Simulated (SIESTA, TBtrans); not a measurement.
# 21 atomic layers of Ge(001), Ge-terminated, between Pt(100) leads (relaxed at zero bias, lead layers held): electron transport, part 3 of 3

A study of how the conductance of 21 atomic layers of Ge(001), Ge-terminated, between Pt(100) leads (relaxed at zero bias, lead layers held) changes with the level of theory. The current runs along the third cell vector; the first and last atoms are layers of the leads.

SIESTA 5.4.2 and TBtrans 5.4.2; PBE, numerical atomic orbitals (DZP), PseudoDojo norm-conserving files converted to PSML; other levels are named step by step (the session's first sound run).

So far, conductance (G₀): step 5 (transmission at zero bias, case PBE, DZP, periodic) 0.0445. Also open channels of the lead: step 5 4.06.

### Step 7. Transmission at zero bias, case basis SZP

This step: PBE, numerical atomic orbitals (SZP), PseudoDojo norm-conserving files converted to PSML; Hamiltonian of the periodic cell between leads' self-energies (TBtrans 5.4.2).

Contents of TBT.fdf:

```
TS.Voltage 0 eV
TBT.HS DEV.TSHS
%block TBT.k
  8 0 0 0.0
  0 8 0 0.0
  0 0 1 0.0
%endblock TBT.k
%block TBT.Contour.line
  from -1.02 eV to 1.02 eV
  delta 0.04 eV
  method mid-rule
%endblock TBT.Contour.line
TBT.T.Bulk true
TBT.DOS.Gf true
TBT.T.Eig 3
TBT.Elecs.Eta 0.0001 eV
%include DEV.fdf
```

Run with:

```
$ OMP_NUM_THREADS=1 mpirun -n 4 tbtrans TBT.fdf > szp.tbt0.out
```

Log:

```text
[set-up: chosen lines alone; mixer, timer, moment and ruler lines and repeats of a warning are left out throughout]
                           *  WELCOME TO TBtrans  *
reinit: Reading from file TBT.fdf
reinit: System Label: DEV
tbt: Number of transport k-points = 34
tbt: Electronic temperature (reference)             =  300.0000 K
tbt: No applied bias
tbt:           >> Electrodes <<
tbt: >> Left
tbt:   Chemical shift                               =    0.000000 eV
tbt:   Electronic temperature                       =  300.000000 K
[...]
tbt:   Electronic temperature                       =  300.000000 K
tbt:   Electrode self-energy imaginary Eta          =  0.1000E-03 eV
ts:              >> TBtrans contour <<
 Left principal cell is perfect!
 Right principal cell is perfect!
Region (31): [A]-device
  [ 9 -- 39 ]
  [ 1 -- 8 ]
  [ 9 -- 14 ]
  [ 40 -- 47 ]
  [ 33 -- 39 ]
Region (7): [TRI] device region
tbt: [memory] sum of electrode and sparse: 12.635 MB
tbt: Estimated file size of DEV.TBT.nc: 4.228 MB
[...]
Currents (ensure entire Fermi function window):
Left -> Right, V [V] / I [A]:  0.00000     V /  0.00000     A
Left -> Right, V [V] / P [W]:  0.00000     V /  0.00000     W
```

Wall time 60 s (4 MPI ranks of Arm Neoverse V1, shared host); peak memory 0.23 GiB.

This step gave:

```yaml
transmission_at_the_fermi_level: 0.04783
conductance: 0.04148 G₀
conductance_per_area: 2.04e13 S/m²
```

One spin. The transmission by energy, zero at the Fermi level:

```csv
energy (eV),transmission
-1.000,0.225
-0.960,0.251
-0.840,0.157
-0.680,0.140
-0.640,0.149
-0.520,0.0763
-0.400,0.0376
-0.280,0.0660
-0.240,0.0238
-0.080,0.0309
-0.040,0.0481
0.000,0.0478
0.080,0.0290
0.240,0.0241
0.400,0.0588
0.520,0.119
0.680,0.167
0.840,0.171
1.000,0.293
```

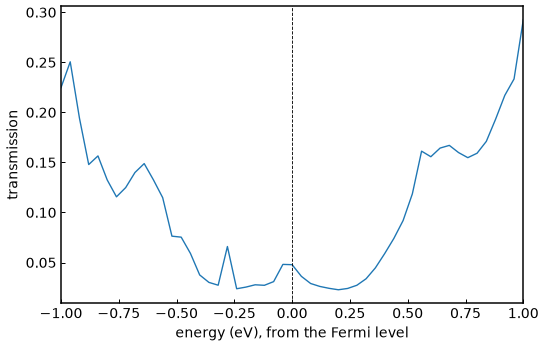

Transmission, plotted against energy.

The conductance is 0.0415 G0, 6.9 % under that of the case PBE, DZP, periodic. That is a thermal mean; T at the Fermi level itself gives 0.0478 G0, and T(E) is not smooth near it. The largest eigenchannels at the Fermi level pass 0.034, 0.0074 and 0.0066 (means over the transverse mesh). A single transverse k-point gives 57 % of T at the Fermi level, so the value hangs on the mesh. Per area that is a resistance of 0.0490 Ω µm².

### Step 8. Levels compared

This step: transmission of one junction over levels of basis, functional and code, with cost (SIESTA post-processed).

The levels are set side by side. They share one geometry, unless a row names other leads, so they differ by the settings that each row names.

Times from shared hosts. Ladder, by row:

```
             level  program  T at E_F, sum over listed spins  conductance (G0)  r.m.s. of T(E) from the first row  core-minutes, all zero-bias steps
PBE, DZP, periodic  TBtrans                          0.05606           0.04454                                  0                              124.9
         basis SZP  TBtrans                          0.04783           0.04148                            0.01557                              52.17
```

1e-10 stands for smaller values and for energies where a level's lead has no channel. The transmission by energy, zero at the Fermi level:

```csv
energy (eV),"PBE, DZP, periodic",basis SZP
-1.000,0.249,0.225
-0.880,0.151,0.148
-0.760,0.121,0.116
-0.680,0.192,0.140
-0.640,0.154,0.149
-0.520,0.0886,0.0763
-0.400,0.0394,0.0376
-0.280,0.0283,0.0660
-0.160,0.0268,0.0277
-0.040,0.0446,0.0481
0.000,0.0561,0.0478
0.040,0.0404,0.0362
0.160,0.0273,0.0242
0.280,0.0346,0.0273
0.400,0.0730,0.0588
0.520,0.153,0.119
0.640,0.166,0.164
0.760,0.164,0.155
0.880,0.217,0.193
1.000,0.276,0.293
```

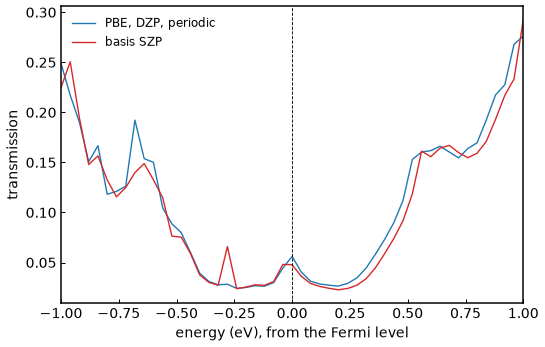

Transmission, plotted against energy.

### Step 9. What came out

- conductance, PBE, DZP, periodic: 0.0445 G₀
- conductance, basis SZP: 0.0415 G₀
- largest force component left on a free atom in the relaxation shown, at its settings: 0.0906 eV/Å

**Reading.** The conductance is 0.0445 G0 by PBE, DZP, periodic and spans 0.0415 (basis SZP) to 0.0445 G0 (PBE, DZP, periodic) over the 2 levels of the ladder counted here; side tests aren't counted. So the choice hardly matters here. In the case PBE, DZP, periodic the junction passes 1.1 % of what the lead's channels allow. Among rungs that give a conductance the cost spans 52 to 125 core-minutes on shared hosts, where costs within about 30 % count as alike and the number of cycles enters too; among the ladder's rungs the cheapest within 10 % of the conductance by PBE, DZP, periodic is basis SZP, a match at the Fermi level that need not hold over the whole curve. In the case PBE, DZP, periodic T(E) doesn't run one way near the Fermi level; it lies from 0.030 to 0.056 within 0.08 eV. The transverse mesh and the energy step were not refined, so the conductance is not shown to be converged. The barrier is strained to the lead's lattice, with one termination and registry; semilocal functionals give it too small a gap. Spin-orbit coupling is left out. Of the session's 8 records, 1 is not shown: repeated electrode runs and relaxations, cycles of the same form as earlier ones, some side tests of settings, or summaries that rest on unsound runs.

[Logs are printed without paths, hosts, clocks, repeated set-up lines and the standing remarks that a program may print on its own settings, such as how far it seeks lower states.]

[Hosts, paths, dates, database ids (printed as entryN), source tags and the programs' standing remarks are cut or masked in the printed files.]

[The hand estimate by Mott's formula is printed only where it lies within 25 % of the full integral.]
